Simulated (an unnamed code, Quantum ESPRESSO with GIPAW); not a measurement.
# The ²⁹Si spectrum of amorphous Si₁₀Ge₃O₂₆

Amorphous germanium-doped silica of composition Si₁₀Ge₃O₂₆, as a cell of 39 atoms that classical molecular dynamics quenched from the melt and PBE relaxed. GIPAW shieldings (PBE, Quantum ESPRESSO) of its 10 Si atoms became shifts by a line fitted to 11 measured values of crystals (zero: tetramethylsilane), with a scatter of 1.4 ppm. The spectrum is drawn for fast spinning at 9.4 T, each atom's line broadened by 4 ppm.

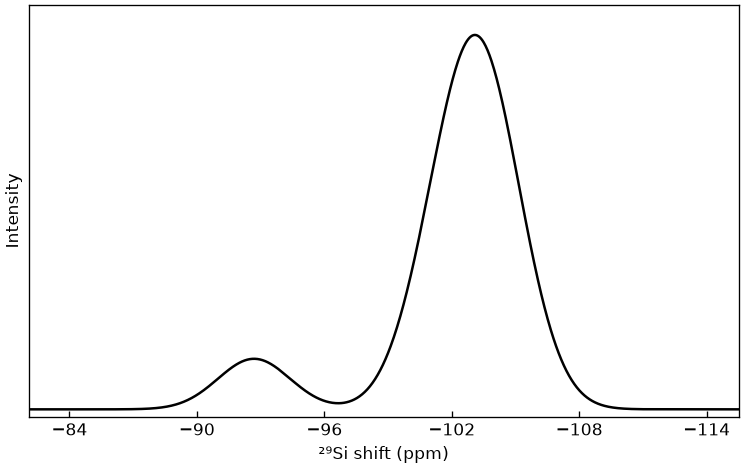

The isotropic shifts run from −92.7 to −104.9 ppm. Each atom has its own shift. A real glass has so many that they merge into a smooth band; with 10 atoms single humps mean little.

Values given without a source come from calculations.

Measured cost of this study's runs, whether or not they are used above (PBE, Si10Ge3O26, 39 atoms), on shared hosts:

| program | run | k-mesh | cutoff | hardware | wall time |
| --- | --- | --- | --- | --- | --- |
| unnamed code | cell relaxation | 2×2×2 | 420 eV | 4 threads of Arm Neoverse V1 | 3.4 min |
| unnamed code | SCF and fields at the nuclei | 2×2×2 | 420 eV | 4 threads of Arm Neoverse V1 | 25 s |

Each time is that of one step. Some steps read the files of earlier runs, which need not all be listed here.

[This study's Quantum ESPRESSO runs used a patched development version (8.0dev).]
